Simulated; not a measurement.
**YMgCo3: a trial structure relaxed**

Aim: relax YMgCo3 from this start, cubic perovskite type (Pm-3m, No. 221), and see where it ends.

Program: an electronic-structure code. Level of theory: DFT PBE, scalar-relativistic, plane waves, PAW. These are calculated values, not measurements.

**1. The system as given**

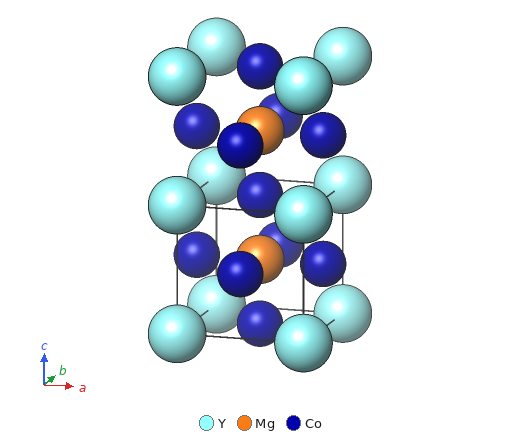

The starting structure, seen slightly off an axis (yttrium light teal, magnesium orange, cobalt blue). 1×1×2 cells are drawn. Atoms on the faces are drawn again on the opposite ones.

Structure file:

```cif
data_structure
_symmetry_space_group_name_H-M 'P 1'
_symmetry_Int_Tables_number 1
_cell_length_a 4.1511
_cell_length_b 4.1511
_cell_length_c 4.1511
_cell_angle_alpha 90.000
_cell_angle_beta 90.000
_cell_angle_gamma 90.000
_cell_volume 71.53
loop_
_atom_site_label
_atom_site_type_symbol
_atom_site_fract_x
_atom_site_fract_y
_atom_site_fract_z
_atom_site_occupancy
Y1 Y 0.00000 0.00000 0.00000 1
Mg1 Mg 0.50000 0.50000 0.50000 1
Co1 Co 0.00000 0.50000 0.50000 1
Co2 Co 0.50000 0.00000 0.50000 1
Co3 Co 0.50000 0.50000 0.00000 1
```

**2. Quick check of gap, pressure and forces**

Contents of input.yaml:

```yaml
crystal:
  lattice:
    - [4.1510547586, 0.0, 0.0]
    - [0.0, 4.1510547586, 0.0]
    - [0.0, 0.0, 4.1510547586]
  atoms:
    - { symbol: "Y", position: [0.0, 0.0, 0.0] }
    - { symbol: Mg, position: [0.5, 0.5, 0.5] }
    - { symbol: Co, position: [0.0, 0.5, 0.5], spin: 3.0 }
    - { symbol: Co, position: [0.5, 0.0, 0.5], spin: 3.0 }
    - { symbol: Co, position: [0.5, 0.5, 0.0], spin: 3.0 }
basis:
  ecutwfc: 420
kpoints:
  mp_grid: { grid: [4, 4, 4] }
hamiltonian:
  xc: pbe
scf:
  occupations: { method: gaussian, width: 0.1 }
  lower_state_search: "off"
output:
  forces: true
  stress: true
  eigenvalues: true
  populations: true
magnetization:
  spin_polarized: true
```

The run is started by

```bash
$ dft run input.yaml --threads 1 --pin off --max-ram 2560MiB --backend cpu --events-out ev --progress --plain --runs-dir out
```

What it wrote (excerpt; [...] marks lines left out):

```text
Warning: RAYON_NUM_THREADS=1 ignored (pool sized by the plan → 1); use --threads N
[...]
Pseudopotentials: kind: paw
Pseudopotential: Y, paw, valence charge 11, recommended cutoff 420 eV (normal), Y.paw
Pseudopotential: Mg, paw, valence charge 10, recommended cutoff 420 eV (normal), Mg.paw
Pseudopotential: Co, paw, valence charge 17, recommended cutoff 420 eV (normal), Co.paw
Functional definition: PBE
[...]
Crystal: 5 atoms, lattice volume = 71.528 Å³
Basis set: ecut = 420 eV, 1365 PW (Γ), exchange–correlation on 60×60×60 points (8 copies of the dense FFT grid, shifted against one another)
Bands: 49, of which v1, the nominal top of the filled ones, is band 36 counted from 1 (35 counted from 0)
Symmetry: 48 space group operations
Space group: Pm-3m (ITA 221), of the structure as read, at distance tolerance 4.2e-5 Å
Magnetic group: BNS 221.92 (UNI 1594), of the structure as read, at distance tolerance 4.2e-5 Å
k-points: 10 of 64
[...]
Starting moments: Σ|m| = 9 μB on 3 of 5 sites
[...]
SCF iter   1: F=—  HF=-21144.485698 eV  |F-HF|=—  |Δ(HF+E_count)|=         —  Δρ=1.24e-1 (↑1.05e-1 ↓1.24e-1)  dr2=1.20e0  dr2_m=8.25e0  M=4.178 μB ∫|m|=5.482 μB  β_m=0.30  ethr=1.67e-3  ⟨swp⟩=1.0  Hψ=4679  notcnv=0
[...]
spin=Collinear: Kerker preconditioning applied to the charge; magnetization (m = ρ↑ − ρ↓) channel mixes plain (no charge-response kernel on spin).
[...]
SCF converged after 14 iterations
an eigenvalue changed by more than its tolerance at an iteration that met the thresholds in force, so the SCF went on 1 time: the last check found none over its tolerance
Magnetization: 1.9237 μB (36.9619 up, 35.0381 down)
Absolute magnetization: 3.0033 μB (∫|ρ↑−ρ↓|, with the PAW one-centre terms)
Spin contamination: 0.1238 ħ² per cell (⟨S²⟩ above its minimum at these occupations)
Per-site moments (μB) at R_I (Å): [(-0.12916064599361643, 1.210786074664133), (-0.023994766149960448, 0.85615504396125), (0.7952104039365512, 0.85615504396125), (0.7952104039365516, 0.85615504396125), (0.7952104039365504, 0.85615504396125)]
Free energy (F): -21146.097535 eV
[...]
E sigma→0 (E₀):  -21146.085972 eV
Entropy (-TS):   -0.023127 eV (-4.625 meV/atom)
Fermi energy:    14.102269 eV
[...]
--- Forces (eV/Å), atoms counted from 1 ---
  atom   1  Y     -0.00000000     0.00000000    -0.00000000
  atom   2  Mg     0.00000000     0.00000000     0.00000000
  atom   3  Co     0.00000000    -0.00000000    -0.00000000
  atom   4  Co     0.00000000    -0.00000000    -0.00000000
  atom   5  Co    -0.00000000    -0.00000000     0.00000000
[...]
--- Stress (GPa, compression-positive) ---
       21.303201       0.000000       0.000000
       -0.000000      21.303201      -0.000000
        0.000000       0.000000      21.303201
  P = ⅓ Tr σ = 21.3032 GPa (213.032 kbar)
--- Band table (eV; the first three rows and the last of 20) ---
[...]
--- Löwdin populations: 5 sites ---
  site symbol       q [e]    m [muB]
     0      Y     11.3093    -0.3357
     1     Mg      8.8898    -0.0175
     2     Co     16.9795     0.8149
     3     Co     16.9795     0.8149
     4     Co     16.9795     0.8149
  spilling = 0.011978 (of n_electrons = 72.000000)
```

It took 7.9 s on 1 thread of Arm Neoverse V1, shared host; peak memory 0.37 GiB.

By site:

| atom | moment in the atom's sphere (μB) | Löwdin electrons |
| --- | --- | --- |
| Y1 | -0.13 | 11.31 |
| Mg2 | -0.02 | 8.89 |
| Co3 | 0.80 | 16.98 |
| Co4 | 0.80 | 16.98 |
| Co5 | 0.80 | 16.98 |

The Löwdin counts miss 0.86 of the 72 electrons, which the atomic orbitals do not span, so they are no charges.

The probe gives pressure 21.3 GPa, largest force 0.00 eV/Å, gap on this mesh none (metal). With stress or forces this large, a rough relaxation on a coarse mesh goes ahead of the careful one.

**3. A loose first relaxation**

Contents of input.yaml:

```yaml
crystal:
  lattice:
    - [4.1510547586, 0.0, 0.0]
    - [0.0, 4.1510547586, 0.0]
    - [0.0, 0.0, 4.1510547586]
  atoms:
    - { symbol: "Y", position: [0.0, 0.0, 0.0], spin: -0.14 }
    - { symbol: Mg, position: [0.5, 0.5, 0.5] }
    - { symbol: Co, position: [0.0, 0.5, 0.5], spin: 0.87 }
    - { symbol: Co, position: [0.5, 0.0, 0.5], spin: 0.87 }
    - { symbol: Co, position: [0.5, 0.5, 0.0], spin: 0.87 }
basis:
  ecutwfc: 420
kpoints:
  mp_grid: { grid: [4, 4, 4] }
hamiltonian:
  xc: pbe
scf:
  occupations: { method: gaussian, width: 0.1 }
  lower_state_search: "off"
output:
  forces: true
  stress: true
  eigenvalues: true
  populations: true
magnetization:
  spin_polarized: true
relax:
  adjacent_minimum: "off"
  f_tol: 0.04
  max_steps: 70
  cell: { stress_tol: 0.4 }
```

The run is started by

```bash
$ dft run input.yaml --threads 1 --pin off --max-ram 2560MiB --backend cpu --events-out ev --progress --plain --runs-dir out
```

What it wrote:

```text
Warning: RAYON_NUM_THREADS=1 ignored (pool sized by the plan → 1); use --threads N
Engine: dft, aarch64-unknown-linux-gnu
[... 5 set-up lines as earlier in the session ...]
  parameter kappa = 0.804
  parameter beta = 0.06672455060314922
  exchange = pbe_x(kappa = kappa, mu = beta*pi^2/3)
  correlation = pbe_c(beta = beta)
Crystal: 5 atoms, lattice volume = 71.528 Å³
Basis set: ecut = 420 eV, 1365 PW (Γ), exchange–correlation on 60×60×60 points (8 copies of the dense FFT grid, shifted against one another)
Bands: 45, of which v1, the nominal top of the filled ones, is band 36 counted from 1 (35 counted from 0)
[... 2 set-up lines as earlier in the session ...]
Magnetic group: BNS 221.92 (UNI 1594), of the structure as read, at distance tolerance 4.2e-5 Å
k-points: 10 of 64
Non-local potential: Y, projectors of the file, l = 0: 3, l = 1: 2, l = 2: 2, l = 3: 1
Non-local potential: Mg, projectors of the file, l = 0: 3, l = 1: 2, l = 2: 1
Non-local potential: Co, projectors of the file, l = 0: 3, l = 1: 2, l = 2: 3, l = 3: 1
PAW form: soft (Blöchl's): semilocal exchange-correlation on the pseudo side does not see the compensation charge
PAW one-centre angular grid: Y, 590 points (default); XC on 64 Gauss nodes
PAW one-centre angular grid: Mg, 110 points (default); XC on 64 Gauss nodes
PAW one-centre angular grid: Co, 590 points (default); XC on 64 Gauss nodes
Initial density: superposition of atomic densities (chi_scale 0.1, normalization cell, long waves kept (reshape's long-wave potential 0.00 eV rms))
Starting moments: Σ|m| = 2.75 μB on 4 of 5 sites
Initial wavefunctions: pseudopotential atomic-orbital guess
Functional: x = pbe(κ = 0.804, μ = 0.2195149727645171), c = pbe(β = 0.06672455060314922)
SCF iter   1: F=—  HF=-21146.622406 eV  |F-HF|=—  |Δ(HF+E_count)|=         —  Δρ=5.10e-2 (↑2.85e-2 ↓5.10e-2)  dr2=4.26e0  dr2_m=1.50e-1  M=1.767 μB ∫|m|=2.138 μB  β_m=0.30  ethr=3.10e-3  ⟨swp⟩=5.8  Hψ=3004  notcnv=0
preconditioner: auto → Kerker (q_TF=auto, 2.731 Å⁻¹)  [metal: Δε(μ)=0.038 eV  Ē_g=8.335 eV  σ=0.100 eV  W_gap=0.21  n_scr=26 (ndim 8)  ℏωp=27.1 eV  f_vac=0.000  D(μ)=7.18/eV (n_scr^D=80)]
spin=Collinear: Kerker preconditioning applied to the charge; magnetization (m = ρ↑ − ρ↓) channel mixes plain (no charge-response kernel on spin).
SCF iter   2: F=—  HF=-21146.334328 eV  |F-HF|=—  |Δ(HF+E_count)|=   2.88e-1  Δρ=3.23e-2 (↑2.21e-2 ↓3.23e-2)  dr2=7.75e-1  dr2_m=5.97e-2  M=1.934 μB ∫|m|=2.485 μB  β_m=0.30  ethr=3.10e-3  ⟨swp⟩=2.1  Hψ=1425  notcnv=0  defer=61
SCF iter   3: F=—  HF=-21146.218223 eV  |F-HF|=—  |Δ(HF+E_count)|=   1.16e-1  Δρ=1.91e-2 (↑1.25e-2 ↓1.91e-2)  dr2=6.55e-1  dr2_m=2.94e-2  M=1.912 μB ∫|m|=2.459 μB  β_m=0.30  ethr=1.08e-3  ⟨swp⟩=2.0  Hψ=1223  notcnv=0  defer=62
SCF iter   4: F=—  HF=-21146.052591 eV  |F-HF|=—  |Δ(HF+E_count)|=   1.66e-1  Δρ=9.86e-3 (↑9.86e-3 ↓4.10e-3)  dr2=1.30e-2  dr2_m=2.42e-2  M=1.934 μB ∫|m|=2.598 μB  β_m=1.00  ethr=9.10e-4  ⟨swp⟩=2.0  Hψ=1484  notcnv=0  defer=66
SCF iter   5: F=—  HF=-21146.068429 eV  |F-HF|=—  |Δ(HF+E_count)|=   1.58e-2  Δρ=5.24e-3 (↑3.35e-3 ↓5.24e-3)  dr2=1.02e-2  dr2_m=7.52e-3  M=1.932 μB ∫|m|=2.760 μB  β_m=1.00  ethr=1.81e-5  ⟨swp⟩=2.1  Hψ=1568  notcnv=0  defer=66
SCF iter   6: F=—  HF=-21146.078315 eV  |F-HF|=—  |Δ(HF+E_count)|=   9.89e-3  Δρ=3.17e-3 (↑6.29e-4 ↓3.17e-3)  dr2=5.50e-3  dr2_m=1.70e-3  M=1.932 μB ∫|m|=2.836 μB  β_m=1.00  ethr=1.41e-5  ⟨swp⟩=2.0  Hψ=1653  notcnv=0  defer=66
SCF iter   7: F=—  HF=-21146.084082 eV  |F-HF|=—  |Δ(HF+E_count)|=   5.77e-3  Δρ=1.81e-3 (↑3.94e-4 ↓1.81e-3)  dr2=2.07e-3  dr2_m=4.93e-4  M=1.930 μB ∫|m|=2.877 μB  β_m=0.30  ethr=7.64e-6  ⟨swp⟩=1.6  Hψ=962  notcnv=0  defer=66
Mixer restart at iter 7: flushing history
spin-set hold released at iteration 7 (site moments contracting): the magnetisation degrees of freedom join the quasi-Newton model from the next iteration; the mixer history was flushed
SCF iter   8: F=—  HF=-21146.089313 eV  |F-HF|=—  |Δ(HF+E_count)|=   5.23e-3  Δρ=1.17e-3 (↑1.06e-3 ↓1.17e-3)  dr2=1.71e-4  dr2_m=6.22e-4  M=1.928 μB ∫|m|=2.892 μB  β_m=0.65  ethr=2.87e-6  ⟨swp⟩=1.9  Hψ=1052  notcnv=0  defer=66
SCF iter   9: F=—  HF=-21146.098115 eV  |F-HF|=—  |Δ(HF+E_count)|=   8.80e-3  Δρ=3.95e-3 (↑1.62e-3 ↓3.95e-3)  dr2=1.43e-2  dr2_m=9.61e-4  M=1.932 μB ∫|m|=2.953 μB  β_m=0.65  ethr=2.38e-7  ⟨swp⟩=2.8  Hψ=1731  notcnv=0  defer=66
SCF iter  10: F=—  HF=-21146.097607 eV  |F-HF|=—  |Δ(HF+E_count)|=   5.08e-4  Δρ=1.70e-3 (↑1.70e-3 ↓7.91e-4)  dr2=2.48e-3  dr2_m=2.73e-4  M=1.923 μB ∫|m|=2.973 μB  β_m=0.78  ethr=2.38e-7  ⟨swp⟩=2.9  Hψ=1707  notcnv=0  defer=66
SCF iter  11: F=—  HF=-21146.097614 eV  |F-HF|=—  |Δ(HF+E_count)|=   6.96e-6  Δρ=5.11e-4 (↑5.82e-5 ↓5.11e-4)  dr2=1.27e-4  dr2_m=4.40e-5  M=1.925 μB ∫|m|=2.996 μB  β_m=0.89  ethr=2.38e-7  ⟨swp⟩=2.0  Hψ=1575  notcnv=0  defer=66
SCF iter  12: F=—  HF=-21146.097646 eV  |F-HF|=—  |Δ(HF+E_count)|=   3.14e-5  Δρ=4.31e-4 (↑2.71e-4 ↓4.31e-4)  dr2=2.41e-4  dr2_m=4.41e-6  M=1.925 μB ∫|m|=3.002 μB  β_m=0.84  ethr=1.76e-7  ⟨swp⟩=1.6  Hψ=1028  notcnv=0  defer=66
SCF iter  13: F=—  HF=-21146.097612 eV  |F-HF|=—  |Δ(HF+E_count)|=   3.39e-5  Δρ=4.03e-5 (↑2.80e-5 ↓4.03e-5)  dr2=2.32e-6  dr2_m=3.36e-8  M=1.924 μB ∫|m|=3.003 μB  β_m=0.77  ethr=1.76e-7  ⟨swp⟩=2.0  Hψ=1079  notcnv=0  defer=66
SCF iter  14: F=—  HF=-21146.097535 eV  |F-HF|=—  |Δ(HF+E_count)|=   7.67e-5  Δρ=1.15e-5 (↑1.15e-5 ↓1.02e-5)  dr2=1.84e-7  dr2_m=3.39e-9  M=1.924 μB ∫|m|=3.003 μB  β_m=0.88  ethr=3.22e-9  ⟨swp⟩=2.0  Hψ=1499  notcnv=0  defer=66
iter 15 did not close the SCF: its close was put off until two iterations running show no level that it waits for move by more than its bar (scf_convergence_deferred on its scf_iter line)
SCF iter  15: F=-21146.097535 eV  HF=-21146.097535 eV  |F-HF|=2.90e-9  |Δ(HF+E_count)|=   3.96e-9  Δρ=2.68e-6 (↑2.23e-6 ↓2.68e-6)  dr2=4.80e-9  dr2_m=2.05e-9  M=1.924 μB ∫|m|=3.003 μB  β_m=0.85  ethr=1.39e-10  ⟨swp⟩=8.5  Hψ=3071  notcnv=0
iter 16 did not close the SCF: its close was put off until two iterations running show no level that it waits for move by more than its bar (scf_convergence_deferred on its scf_iter line)
SCF iter  16: F=-21146.097535 eV  HF=-21146.097535 eV  |F-HF|=5.35e-9  |Δ(HF+E_count)|=  7.64e-11  Δρ=2.80e-6 (↑1.22e-6 ↓2.80e-6)  dr2=7.87e-9  dr2_m=5.21e-10  M=1.924 μB ∫|m|=3.003 μB  β_m=0.92  ethr=6.66e-12  ⟨swp⟩=1.9  Hψ=2530  notcnv=0
SCF iter  17: F=-21146.097535 eV  HF=-21146.097535 eV  |F-HF|=3.64e-12  |Δ(HF+E_count)|=  2.62e-10  Δρ=1.84e-7 (↑1.22e-7 ↓1.84e-7)  dr2=1.88e-11  dr2_m=8.78e-12  M=1.924 μB ∫|m|=3.003 μB  ethr=6.66e-12  ⟨swp⟩=1.9  Hψ=2069  notcnv=0
SCF 1 converged in 17 iterations: F = -21146.097535 eV  dr2 = 1.88e-11
relax step   1: F+E_penalty+E_count = -21146.09753516 eV  Δ(F+E_penalty+E_count) = +0.000e0 eV  max|allowed force component| = 4.599e-28 eV/Å  Δτ_max = 0.0000 Å  P = +21.303 GPa  Ω = 71.528 Å³  (17 SCF iters, dr2 threshold 1.00e-7 eV, accepted)
[... from here on, the SCF cycles and remarks between the steps are left out ...]
relax step   2: F+E_penalty+E_count = -21146.81557450 eV  Δ(F+E_penalty+E_count) = -7.180e-1 eV  max|allowed force component| = 2.924e-29 eV/Å  Δτ_max = 0.0000 Å  P = +4.626 GPa  Ω = 81.002 Å³  energy of the carried Pulay correction = -4.357e-3 eV  (9 SCF iters, dr2 threshold 5.00e-7 eV, accepted)
relax step   3: F+E_penalty+E_count = -21146.86544044 eV  Δ(F+E_penalty+E_count) = -4.987e-2 eV  max|allowed force component| = 7.426e-29 eV/Å  Δτ_max = 0.0000 Å  P = +0.792 GPa  Ω = 84.088 Å³  energy of the carried Pulay correction = -5.663e-3 eV  (7 SCF iters, dr2 threshold 5.00e-7 eV, accepted)
relax step   4: F+E_penalty+E_count = -21146.86690376 eV  Δ(F+E_penalty+E_count) = -1.463e-3 eV  max|allowed force component| = 1.393e-28 eV/Å  Δτ_max = 0.0000 Å  P = +0.050 GPa  Ω = 84.756 Å³  energy of the carried Pulay correction = -5.938e-3 eV  (7 SCF iters, dr2 threshold 5.00e-7 eV, accepted)
relax step   5: F+E_penalty+E_count = -21146.89149925 eV  Δ(F+E_penalty+E_count) = -2.460e-2 eV  max|allowed force component| = 1.367e-28 eV/Å  Δτ_max = 0.0000 Å  P = +0.803 GPa  Ω = 84.756 Å³  stress off target by 8.03e-1 GPa  SCF on the basis re-selected at this cell (its energy is not comparable with the rows above)  (9 SCF iters)
relax step   6: F+E_penalty+E_count = -21146.89336604 eV  Δ(F+E_penalty+E_count) = -1.867e-3 eV  max|allowed force component| = 2.598e-29 eV/Å  Δτ_max = 0.0000 Å  P = +0.153 GPa  Ω = 85.486 Å³  energy of the carried Pulay correction = -2.890e-4 eV  (7 SCF iters, dr2 threshold 5.00e-7 eV, accepted)
relax step   7: F+E_penalty+E_count = -21146.89360810 eV  Δ(F+E_penalty+E_count) = -2.421e-4 eV  max|allowed force component| = 5.122e-29 eV/Å  Δτ_max = 0.0000 Å  P = +0.150 GPa  Ω = 85.486 Å³  stress off target by 1.50e-1 GPa  SCF on the basis re-selected at this cell (its energy is not comparable with the rows above)  (7 SCF iters)
basis re-selected at this cell: Δ(F+E_penalty+E_count) = -2.421e-4 eV, ΔP = -0.004 GPa vs the last step (what re-selecting the basis moved, of the pressure what is left beyond the Pulay correction that the steps carried, after the strain that the cell walked since its last selection, with what the two solves' SCF thresholds leave and, on support functions, any second-order correction that the steps lacked; it is no measure of the basis error at this ecutwfc). This SCF's stress stands 1.50e-1 GPa from its target on what of the cell is left free (relax.cell.stress_tol is 4.00e-1 GPa) and its largest allowed force component is 5.12e-29 eV/Å (relax.f_tol is 4.00e-2 eV/Å): within both
SCF converged after 7 iterations
Magnetization: 2.0007 μB (37.0003 up, 34.9997 down)
Absolute magnetization: 3.5162 μB (∫|ρ↑−ρ↓|, with the PAW one-centre terms)
Spin contamination: 0.2138 ħ² per cell (⟨S²⟩ above its minimum at these occupations)
Per-site moments (μB) at R_I (Å): [(-0.17837534301987065, 1.2849119889623564), (-0.0331739413413746, 0.9085699806231766), (0.9011603470652452, 0.9085699806231766), (0.9011603470652451, 0.9085699806231766), (0.9011603470652458, 0.9085699806231766)]
Free energy (F): -21146.893608 eV
Harris-Foulkes:  -21146.893608 eV  (|F-HF|=4.69e-10)
Internal energy: -21146.865916 eV  (E = F + TS)
E sigma→0 (E₀):  -21146.879762 eV
Entropy (-TS):   -0.027692 eV (-5.538 meV/atom)
Fermi energy:    11.441452 eV
--- Per-component energies (eV) ---
  E_band       = -1430.044105
  E_kinetic    = 1740.995705
  E_local      = -13426.618246  (includes V_loc(G=0)·N_el)
  E_nonlocal   = 1534.063108
  E_hartree    = 5570.720327
  E_xc         = -674.206810
  E_vxc        = -844.953279  (∫ρ·V_xc dr)
  E_paw        = -7679.080012  (= ΣΔE_a)
  E_vpaw       = -1574.973580  (= ΣTr[D̂ρ^β])
  E_aug_tail   = 0.000253  (compensation charges beyond the density's cutoff)
  E_ewald      = -8212.740242
  E_smearing   = -0.027692  (= −TS)
  E_closure    = -0.000000  (closes the sum)
  Σ components = -21146.893608   (vs F -21146.893608, Δ=0.00e0)
--- Forces (eV/Å), atoms counted from 1 ---
  atom   1  Y     -0.00000000     0.00000000     0.00000000
  atom   2  Mg     0.00000000    -0.00000000    -0.00000000
  atom   3  Co     0.00000000     0.00000000     0.00000000
  atom   4  Co     0.00000000    -0.00000000    -0.00000000
  atom   5  Co    -0.00000000     0.00000000     0.00000000
  max |Σ_I F_I| component: 3.31e-29 eV/Å
--- Stress (GPa, compression-positive) ---
        0.149577      -0.000000      -0.000000
        0.000000       0.149577      -0.000000
       -0.000000      -0.000000       0.149577
  P = ⅓ Tr σ = 0.1496 GPa (1.496 kbar)
--- Band table (eV; the first three rows and the last of 20) ---
  k-point 0 ↑: bands = ["-83.1828", "-83.1805", "-83.1805", "-62.5130", "-46.5196", "-46.5196", "-46.5196", "-46.5156", "-46.5156", "-46.5156", "-46.4708", "-46.4708", "-46.4708", "-30.6140", "-29.2752", "-29.2752", "-29.2752", "-10.5568", "-10.5568", "-10.5568", "4.9822", "8.9431", "8.9431", "8.9808", "9.1366", "9.1366", "9.1366", "10.4758", "10.4758", "10.4758", "10.4892", "10.4892", "10.7880", "10.9401", "10.9401", "10.9401", "12.5184", "12.5184", "12.5184", "13.0375", "13.0375", "15.7528", "15.7528", "15.7528", "18.5711"]
[... 3 lines left out ...]
--- Relaxed structure (5 steps of the walk, 5 accepted, 2 SCFs on fresh bases) ---
  F+E_penalty+E_count = -21146.89360810 eV   max|allowed force component| = 5.122e-29 eV/Å   (the final SCF, on the basis selected at the relaxed cell)
  cell:  # Å, volume = 85.4857 Å³
    - [4.405187784839644, 5.1358131850326295e-34, -1.5407439555097887e-33]
    - [1.0271626370065257e-33, 4.405187784839644, 2.5679065925163143e-34]
    - [5.135813185032629e-34, 1.925929944387236e-34, 4.405187784839644]
  atoms:
    - { symbol: Y, position: [5.344837456885588e-33, -1.6331447784922872e-33, 2.2270156070360706e-34] }
    - { symbol: Mg, position: [0.5, 0.5, 0.5] }
    - { symbol: Co, position: [-2.078547899899335e-33, 0.5, 0.5] }
    - { symbol: Co, position: [0.5, 8.413170071018641e-34, 0.5] }
    - { symbol: Co, position: [0.5, 0.5, 1.6084001606368867e-34] }
--- Löwdin populations: 5 sites ---
  site symbol       q [e]    m [muB]
     0      Y     11.1320    -0.4442
     1     Mg      8.9467    -0.0284
     2     Co     16.9885     0.9051
     3     Co     16.9885     0.9051
     4     Co     16.9885     0.9051
  spilling = 0.013277 (of n_electrons = 72.000000)
```

It took 37 s on 1 thread of Arm Neoverse V1, shared host; peak memory 0.39 GiB.

Relaxation path:

```
step  E - E(step 1) (eV/cell)  largest force component (eV/Å)  pressure (GPa)  volume (Å³)
   1                   0.0000                          0.0000           21.30        71.53
   2                  -0.7180                          0.0000            4.63        81.00
   3                  -0.7679                          0.0000            0.79        84.09
   4                  -0.7694                          0.0000            0.05        84.76
   5                  -0.7940                          0.0000            0.80        84.76
   6                  -0.7958                          0.0000            0.15        85.49
   7                  -0.7961                          0.0000            0.15        85.49
```

Step 1 is the start. Steps 5, 7 each repeat the geometry before them on a plane-wave basis chosen anew, so the energy can jump there without any move.

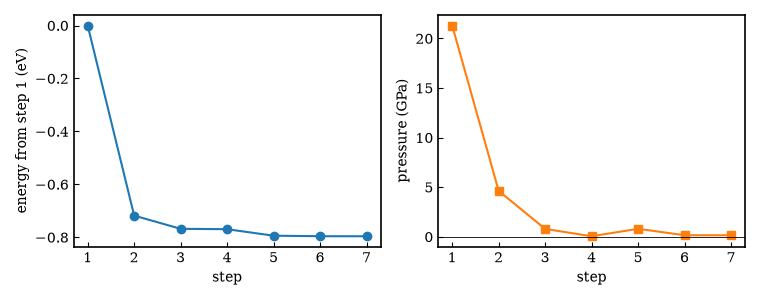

Energy and pressure along the relaxation.

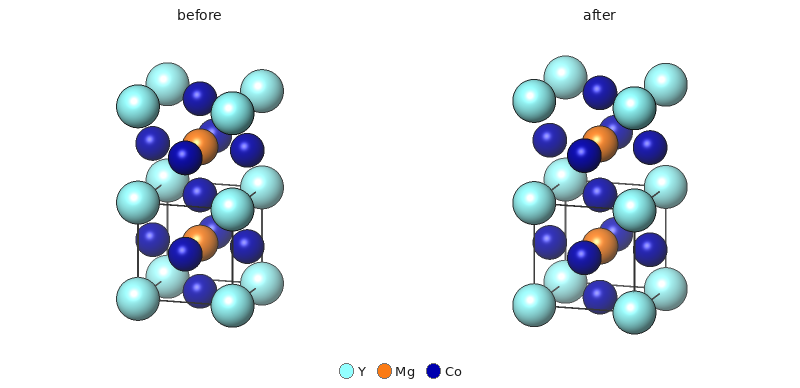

The structure before (left) and after (right) the relaxation, drawn at the same scale.

|  | before | after | change |
| --- | --- | --- | --- |
| a (Å) | 4.151 | 4.405 | +6.1 % |
| b (Å) | 4.151 | 4.405 | +6.1 % |
| c (Å) | 4.151 | 4.405 | +6.1 % |
| volume (Å³/atom) | 14.31 | 17.10 | +19.5 % |
| shortest distance (Å) | 2.076 | 2.203 | +6.1 % |
| space group (0.01 Å) | Pm-3m | Pm-3m | same |

Forces and stress were held to the start's 48 operations: a distortion of lower symmetry was not tested.

Per atom:

| atom | moment in the atom's sphere (μB) | Löwdin electrons |
| --- | --- | --- |
| Y1 | -0.18 | 11.13 |
| Mg2 | -0.03 | 8.95 |
| Co3 | 0.90 | 16.99 |
| Co4 | 0.90 | 16.99 |
| Co5 | 0.90 | 16.99 |

The Löwdin counts miss 0.96 of the 72 electrons, which the atomic orbitals do not span, so they are no charges.

[end of part 1 of 2]
